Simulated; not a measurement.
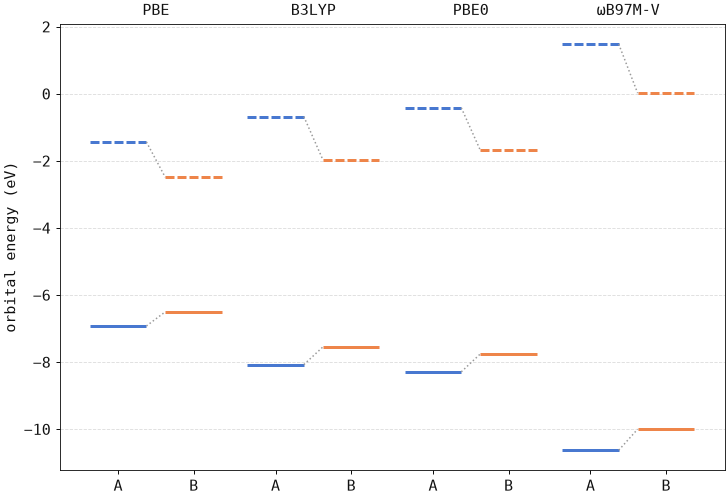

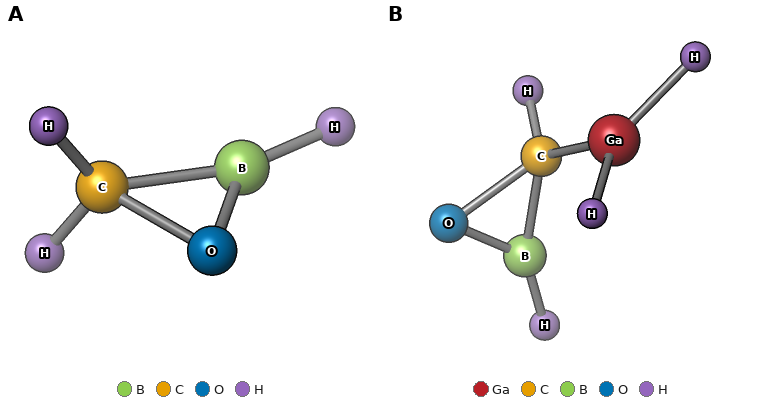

One change: A, CH₃BO (SMILES B1CO1), becomes B, CH₄BGaO (SMILES [GaH2][C@H]1BO1). H on C is replaced by GaH₂. HOMO (solid) and LUMO (dashed) computed in def2-TZVPP at PBE0-D4/def2-TZVP geometries, both minima by their frequencies, gas phase. Empty levels above zero depend strongly on the basis.

### What does the change do to HOMO and LUMO?

PBE: the HOMO rises by 0.42 eV, the LUMO falls by 1.05 eV, and the separation goes from 5.49 to 4.01 eV. B3LYP: the HOMO rises by 0.52 eV, the LUMO falls by 1.28 eV, and the separation goes from 7.39 to 5.59 eV. PBE0: the HOMO rises by 0.53 eV, the LUMO falls by 1.26 eV, and the separation goes from 7.87 to 6.08 eV. ωB97M-V: the HOMO rises by 0.63 eV, the LUMO falls by 1.46 eV, and the separation goes from 12.11 to 10.02 eV.

### Do the functionals agree on the effect?

They agree on the direction for both levels; the HOMO shift lies between 0.42 and 0.63 eV and the LUMO shift between −1.46 and −1.05 eV, while the separations themselves differ by up to 6.6 eV between functionals.
